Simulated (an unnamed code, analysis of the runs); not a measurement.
# Scatterers in a linear Ni chain, part 4 of 7

Which defect blocks the current most, and in which spin?

unnamed code; DFT PBE, plane waves, PAW; relaxation of a chain's period (the session's first sound run).

So far, absolute moment (μB): step 2 (relaxation of atoms and period) 1.19; step 3 (channels of the lead, other starting moments, k-mesh 1×1×37) 1.18.

**5. Transmission between the leads, 15 atoms**

This step: DFT PBE, plane waves, PAW; transmission of a junction in a chain (unnamed code).

The cell is now read as a scatterer between two semi-infinite leads, named by two sites one period apart. The scattering states in its self-consistent potential are matched to the leads' states at each energy. One point across is taken, as for a wire in vacuum.

File input.yaml:

```yaml
crystal:
  lattice:
    - [7.5, 0.0, 0.0]
    - [0.0, 7.5, 0.0]
    - [0.0, 0.0, 30.5176085856]
  atoms:
    - { symbol: Ni, position: [0.5, 0.5, 0.0], spin: 1.11 }
    - { symbol: Ni, position: [0.5, 0.5, 0.071428571], spin: 1.11 }
    - { symbol: Ni, position: [0.5, 0.5, 0.142857143], spin: 1.11 }
    - { symbol: Ni, position: [0.5, 0.5, 0.214285714], spin: 1.11 }
    - { symbol: Ni, position: [0.5, 0.609648737, 0.2835174318], spin: 1.04 }
    - { symbol: Ni, position: [0.5, 0.474587359, 0.3487454062], spin: 1.03 }
    - { symbol: Ni, position: [0.5, 0.6183799245, 0.4122249934], spin: 1.01 }
    - { symbol: Ni, position: [0.5, 0.4710063209, 0.4757509877], spin: 1.02 }
    - { symbol: Ni, position: [0.5, 0.4525014157, 0.5877089561], spin: 1.01 }
    - { symbol: Ni, position: [0.5, 0.5766240966, 0.6542305576], spin: 1.01 }
    - { symbol: Ni, position: [0.5, 0.410610517, 0.7145158526], spin: 1.03 }
    - { symbol: Ni, position: [0.5, 0.5, 0.785714286], spin: 1.11 }
    - { symbol: Ni, position: [0.5, 0.5, 0.857142857], spin: 1.11 }
    - { symbol: Ni, position: [0.5, 0.5, 0.928571429], spin: 1.11 }
    - { symbol: O, position: [0.5, 0.4980595193, 0.5321261606], spin: 0.36 }
magnetization:
  spin_polarized: true
kpoints:
  mp_grid: { grid: [1, 1, 4] }
scf:
  occupations: { method: fermi_dirac, width: 0.05 }
hamiltonian:
  xc: pbe
output:
  transmission:
    e_range: [-2, 2]
    de: 0.035
    kmesh: [1, 1]
    reduced_basis: true
    leads: [[13, 0]]
  dos: { projected: true, e_range: [-4, 3] }
  write_potential: true
  write_density: true
  volumetric_format: npy
  elf: true
```

The run is started by

```
$ dft run input.yaml --threads 4 --pin off --max-ram 8192MiB --backend cpu --events-out ev --progress --plain --runs-dir out
```

Numbers of over 12 decimals in the logs are rounded to 6 here.

The program printed:

```text
[...]
Crystal: 15 atoms, lattice volume = 1716.615 Å³
Basis set: ecut = 420 eV, 33693 PW (Γ)
Bands: 164, of which v1, the nominal top of the filled ones, is band 129 counted from 1 (128 counted from 0)
Symmetry: 2 space group operations
[...]
k-points: 3 of 4 (time reversal used)
[...]
Starting moments: Σ|m| = 15.28 μB on 15 of 15 sites
[...]
SCF iter   1: F=—  HF=-82266.990587 eV  |F-HF|=—  |Δ(HF+E_count)|=         —  Δρ=3.05e-2 (↑3.05e-2 ↓1.50e-2)  dr2=2.67e1  dr2_m=2.41e0  M=17.641 μB ∫|m|=17.987 μB  β_m=0.30  ethr=3.10e-3  ⟨swp⟩=6.5  Hψ=4013  notcnv=0  defer=61
[...]
SCF iter  30: F=-82286.174181 eV  HF=-82286.174182 eV  |F-HF|=6.75e-8  |Δ(HF+E_count)|=   9.78e-9  Δρ=2.13e-6 (↑1.71e-7 ↓2.13e-6)  dr2=7.83e-8  dr2_m=1.70e-8  M=15.887 μB ∫|m|=16.888 μB  ethr=7.68e-12  ⟨swp⟩=11.2  Hψ=5297  notcnv=0
SCF 1 converged in 30 iterations: F = -82286.174181 eV  dr2 = 7.83e-8
[...]
transmission: 76 of 456 steps passed
transmission: 114 of 456 steps passed
[...]
transmission: 456 of 456 steps passed
Symmetry: 1 space group operations
[...]
SCF iter   3: F=—  HF=-82286.174135 eV  |F-HF|=—  |Δ(HF+E_count)|=   8.19e-2  Δρ=1.29e-3 (↑8.63e-5 ↓1.29e-3)  dr2=9.92e-2  dr2_m=6.72e-3  M=15.885 μB ∫|m|=16.886 μB  ethr=3.88e-7  ⟨swp⟩=1.0  Hψ=2790  notcnv=0
[...]
WARN: The output density's exchange-correlation potential varies sharply where the density is thin. Do not read a vacuum level from v_tot or v_xc, or from such a field of the output density. On a cell that repeats whose density bears no net charge and no dipole along the vacuum's axis use v_es (v_loc + v_h of the components); under efield.dipole_correction with no amplitude use v_es + v_field, which holds any externa [...]
SCF converged after 30 iterations
Magnetization: 15.8872 μB (136.9436 up, 121.0564 down)
Absolute magnetization: 16.8919 μB (∫|ρ↑−ρ↓|, with the PAW one-centre terms)
[...]
Per-site moments (μB) at R_I (Å): [(1.106817, 0.899180), (1.100474, 0.899180), (1.124008, 0.899180), (1.087687, 0.899180), (1.045434, 0.921324), (1.036906, 0.914594), (1.016878, 0.914594), (1.022375, 0.714598), (1.015869, 0.713759), (1.011807, 0.916364), (1.031021, 0.916364), (1.104884, 0.899180), (1.105391, 0.899180), (1.111834, 0.899180), (0.356718, 0.713759)]
Free energy (F): -82286.174181 eV
[...]
Internal energy: -82285.881323 eV  (E = F + TS)
E sigma→0 (E₀):  -82286.027752 eV
Entropy (-TS):   -0.292859 eV (-19.524 meV/atom)
Fermi energy:    -2.749560 eV
[...]
--- Band table (eV; the first three rows and the last of 6) ---
  k-point 0 ↑: bands = [... 125 lower, -3.6847, -3.6658, -3.6422, -3.6141, -3.5829, -3.5632, -3.5306, -3.5142, ... 31 higher]
  k-point 1 ↑: bands = [... 125 lower, -3.6752, -3.6462, -3.6422, -3.6150, -3.5784, -3.5553, -3.5305, -3.5142, ... 31 higher]
  k-point 2 ↑: bands = [... 125 lower, -3.6695, -3.6422, -3.6335, -3.6097, -3.5733, -3.5331, -3.5142, -3.4947, ... 31 higher]
  k-point 2 ↓: bands = [... 125 lower, -2.6169, -2.5695, -2.5324, -2.5091, -2.5025, -2.4008, -2.3681, -2.2846, ... 31 higher]
--- Transmission ---
  basis      : 497 plane waves across, 38 finite elements along
  points     : 1, standing for a mesh of 1 x 1
[...]
crystal 0  : Ni1, at the sites [13, 0], period 2.1798 Å, over 15.26 Å; its Hamiltonian steps by up to 29.6 meV: too much for a lead, lay more layers or, if its atoms are ordered, name the step of that order
[...]
filled         : 3.8 meV under the level at which it is neutral
    channels       : 1.000000e0 up, 5.000000e0 down
[...]
junction   : crystal 0 to crystal 0, 0.40 to 28.74 Å
    transmission   : 4.029115e-1 up, 1.555576e0 down
    error estimate : 1.826323e-5 up, 5.835838e-4 down from the reduction of the transverse basis, at the most 4.747491e-3 at -1.405000 eV
    conductance    : 1.4501e14 S/m² at 300 K (1.4610e14 on every other energy)
    error estimate : 0.8 % from the energy spacing and 0.0 % from band edges of the leads and from resonances (wavevectors taken as independent; lower de), 0.0 % from the reduction of the transverse basis, 7.5 % from the steps of its leads' Hamiltonians or their offsets (lay more layers), 0.2 % from the distance to neutral
    resistance     : 4.4589e-3 Ω µm² beyond half of each lead's own
```

It took 7 min on 4 threads of Arm Neoverse V1, shared host; peak memory 5.5 GiB; 26 min of CPU time.

Numbers from this step:

- energy at zero smearing: -82286.0278 eV
- total moment: 15.89 μB
- absolute moment: 16.89 μB
- transmission at the energy nearest the Fermi level, spin up: 0.4029
- transmission at the energy nearest the Fermi level, spin down: 1.556
- step of the lead's Hamiltonian: 29.6 meV
- conductance of the junction: 1.053 G₀

Table of transmission by energy, zero at the Fermi level:

```csv
energy (eV),spin up,spin down
-2.0000,1.58,0.180
-1.7550,1.86,0.680
-1.5100,2.16,0.138
-1.3350,1.82,0.506
-1.2650,1.02,0.634
-1.0900,1.57,1.66
-0.9850,1.25,1.94
-0.9150,1.28,2.38
-0.7400,0.993,1.86
-0.6000,0.993,0.518
-0.4950,0.661,0.261
-0.2500,0.521,2.60
-0.2150,0.499,2.80
-0.0050,0.403,1.56
0.2400,0.343,1.84
0.4850,0.310,0.979
0.7650,0.285,0.618
1.0100,0.270,0.551
1.2550,0.253,0.432
1.5000,0.222,0.376
1.7450,0.163,0.344
```

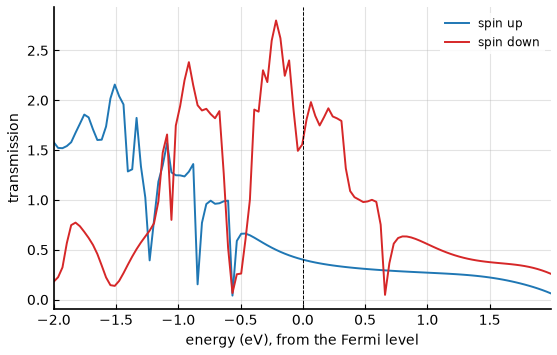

Transmission against energy.

The open channels of the lead by energy, zero at the Fermi level:

```csv
energy (eV),spin up,spin down
-2.0000,3,1
-1.7550,5,3
-1.5100,5,3
-1.2650,5,3
-0.9850,5,4
-0.7400,3,5
-0.4950,1,5
-0.2500,1,6
-0.0050,1,5
0.2400,1,4
0.4850,1,3
0.7650,1,1
1.0100,1,1
1.2550,1,1
1.5000,1,1
1.7450,1,1
```

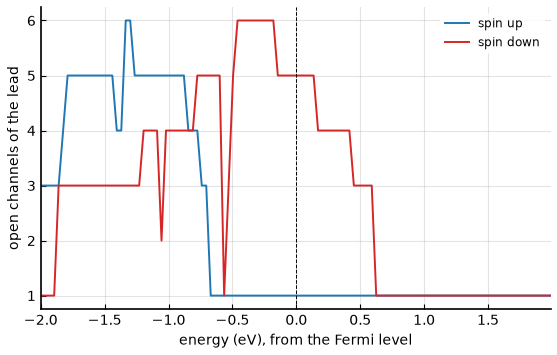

Open channels of the lead, plotted against energy.

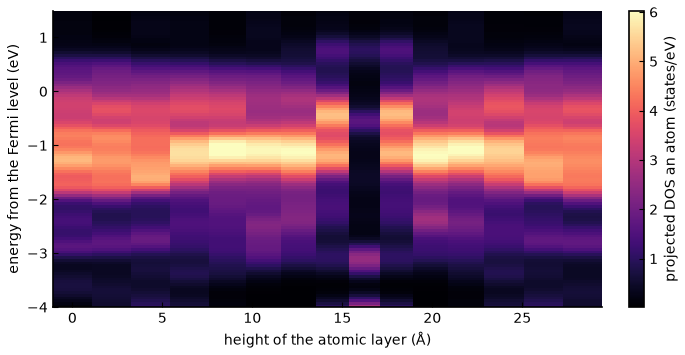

Projected DOS an atom over height of the atomic layer and energy from the Fermi level. Layers: Ni Ni Ni Ni Ni Ni Ni Ni O Ni Ni Ni Ni Ni Ni (hydrogen named only where alone); broadened by a Gaussian of 0.15 eV, since few k-points sample the long cell.

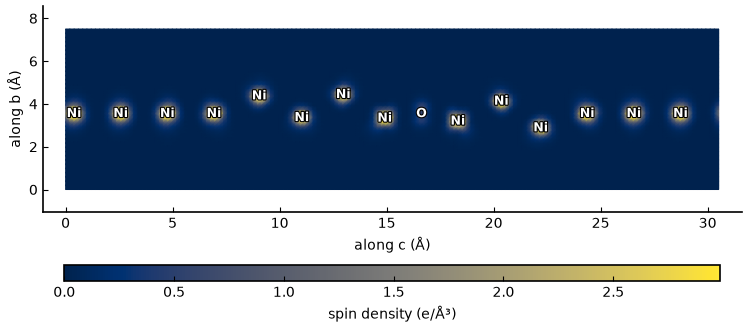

Spin density in the cb plane at fractional x = 0.500, with atoms of Ni and O within 0.2 Å of it.

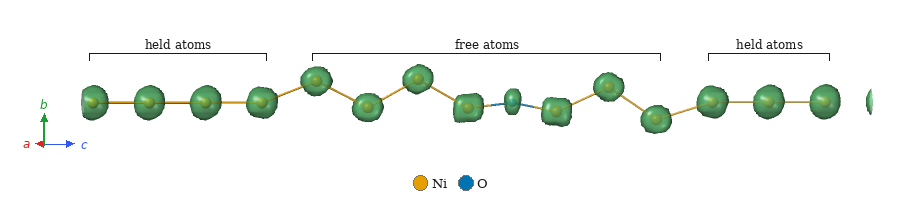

Surface of spin density = 0.28 e/Å³, which holds about 70 % of the integral of its size.

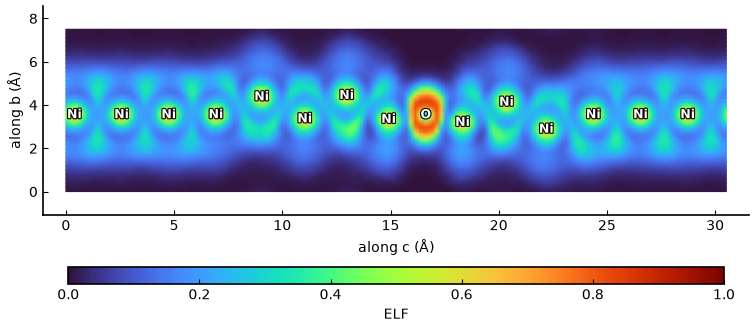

ELF in the cb plane at fractional x = 0.500, with atoms of Ni and O within 0.2 Å of it. It is the smooth field of the valence electrons, not physical close to the nuclei.

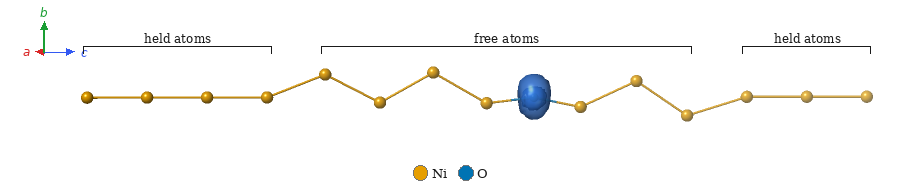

Surface of ELF = 0.76.

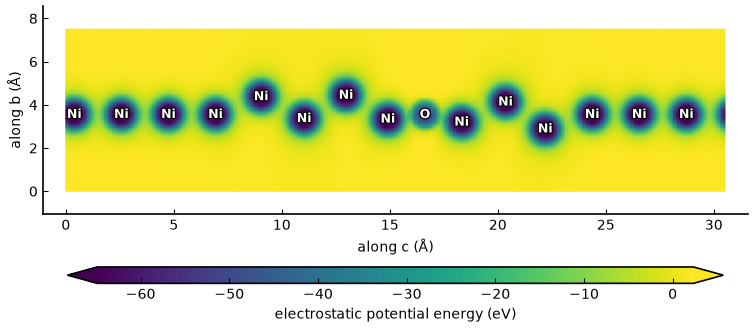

Electrostatic potential energy in the cb plane at fractional x = 0.500, with atoms of Ni and O within 0.2 Å of it. With pseudopotentials it is smooth inside the atoms' cores, unlike the true potential.

By hand: the program gives 1.4501 × 10^14 S/m² over the cell's cross-section of 56.25 Å² = 5.625 × 10^-19 m², so one cell conducts 8.157 × 10^-5 S. Divided by G0 = 2e²/h = 7.748 × 10^-5 S this is 1.05 G0, a resistance of 12.3 kΩ.

The conductance is 1.05 G₀, with 1 spin-up and 5 spin-down channels open in the lead. The lead's Hamiltonian steps by 29.6 meV, which the program calls too much for a lead. The largest term of the program's error estimate is 8 %.

**6. Landauer integrals, 15 atoms**

This step: Landauer integrals over the computed T(E), interpolated linearly between its energies (analysis of the runs above).

Conductance and thermopower are moments of T(E) over the thermal window; sliding the window along E stands for a gate that leaves T(E) rigid.

Numbers from this step:

```
conductance at 300 K, interpolated from T(E) : 1.056 G₀
thermopower at 300 K                         : -0.7280 μV/K
Lorenz number over L0                        : 1.100
spin polarisation of the transmission        : -59.73 %
```

T(E) held rigid; rough near sharp steps of T(E). The conductance at 300 K by shift of the leads' level:

```csv
shift of the leads' level (eV),conductance at 300 K (G₀)
-1.6,1.02
-1.4,0.959
-1.2,0.864
-1.0,1.52
-0.8,1.36
-0.6,0.726
-0.4,1.04
-0.2,1.53
0.0,1.06
0.2,1.10
0.4,0.722
0.6,0.543
0.8,0.447
1.0,0.414
1.2,0.356
1.4,0.315
1.6,0.282
```

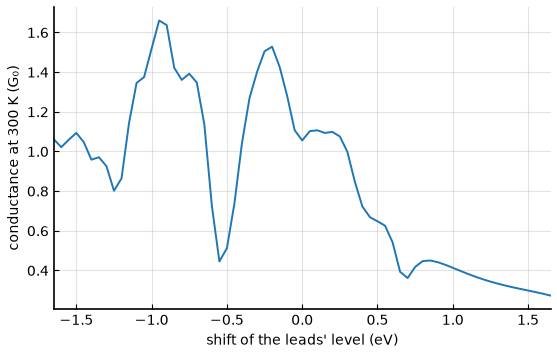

Conductance at 300 K against shift of the leads' level.

T(E) held rigid; rough near sharp steps of T(E). Table of thermopower at 300 K by shift of the leads' level:

```csv
shift of the leads' level (eV),thermopower at 300 K (μV/K)
-1.50,0.691
-1.25,7.86
-1.00,-14.4
-0.75,1.26
-0.50,-41.8
-0.25,-7.01
0.00,-0.728
0.25,6.64
0.50,4.91
0.75,-14.4
1.00,5.43
1.25,4.75
1.50,3.91
```

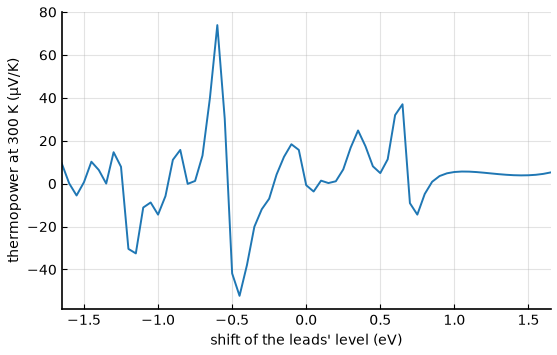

Thermopower at 300 K against shift of the leads' level.

The two levels move by half the bias each and T(E) is held rigid. Current from the zero-bias T(E) against bias:

```csv
bias (V),current from the zero-bias T(E) (μA)
0.000,0
0.100,8.31
0.200,17.2
0.300,26.7
0.400,36.7
0.500,46.9
0.600,56.6
0.700,65.3
0.800,72.9
0.900,79.0
1.000,83.9
1.100,88.2
1.200,92.6
1.300,98.1
1.400,104
1.500,111
1.600,118
1.700,125
1.800,133
1.900,141
2.000,149
```

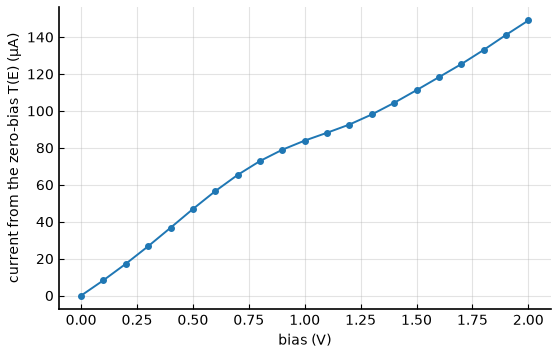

Current from the zero-bias T(E), plotted against bias.

By hand, Mott's formula: S = −(π²k²T/3e) d ln T/dE, and π²k²T/3e = 7.33 μV/K × eV at 300 K. The computed T is 2.34 at -0.075 eV and 2.36 at +0.065 eV (both spins added), so d ln T/dE ≈ 0.0815 per eV and S ≈ -0.597 μV/K, against -0.728 from the integrals.

The thermopower is -0.728 μV/K. The Lorenz ratio is 1.10, where the Wiedemann-Franz law gives 1. Moving the level by up to 0.1 eV either way gives -3.7 to 18 μV/K.

[end of part 4 of 7]

[Logs are printed without paths, hosts, clocks, repeated set-up lines and the standing remarks that a program may print on its own settings, such as how far it seeks lower states.]

[Hosts, paths, dates, database ids (printed as entryN), source tags and the programs' standing remarks are cut or masked in the printed files.]
